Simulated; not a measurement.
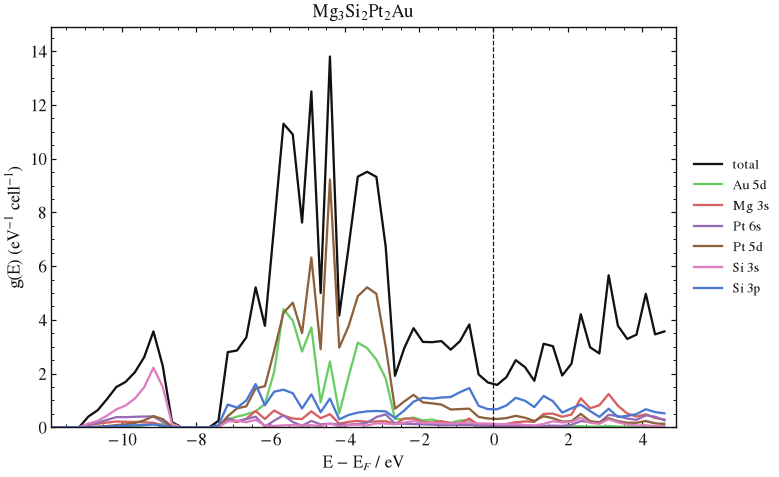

What does this figure show?

Density of states of Mg₃Si₂Pt₂Au (defect cell), 8 atoms in the cell. Method: DFT with a composed functional (0.55 Slater + 0.45 PBE exchange, LYP correlation), PAW plane waves, no spin polarisation, 5×5×2 k mesh, 420 eV cutoff, Fermi-Dirac smearing of 0.049 eV. Energies are counted from the Fermi level. The partial curves are projected on Löwdin-orthogonalised atomic shells; they sum to less than the total at higher energies, where shells without a projector contribute.

It is a metal. The density of states at the Fermi level is about 1.6 per eV and cell (mean within 0.25 eV), or 0.2 per atom. By projected weight, the states within 0.3 eV of the Fermi level are Si 3p (50 %) and Pt 5d (25 %); the projections cover about 85 % of the total there. Over the range shown, the centre of the Au 5d weight lies 4.4 eV below the Fermi level, and the shell is essentially full.

The atoms aren't at rest in this cell (largest force 1.7 eV/Å), so the relaxed material can differ. Spin-orbit coupling is left out, which matters for Au and Pt.

Time and hardware: the run behind this (8 atoms in its input) took 1.9 min (wall time) on one thread (processor not recorded). The program was a development build.
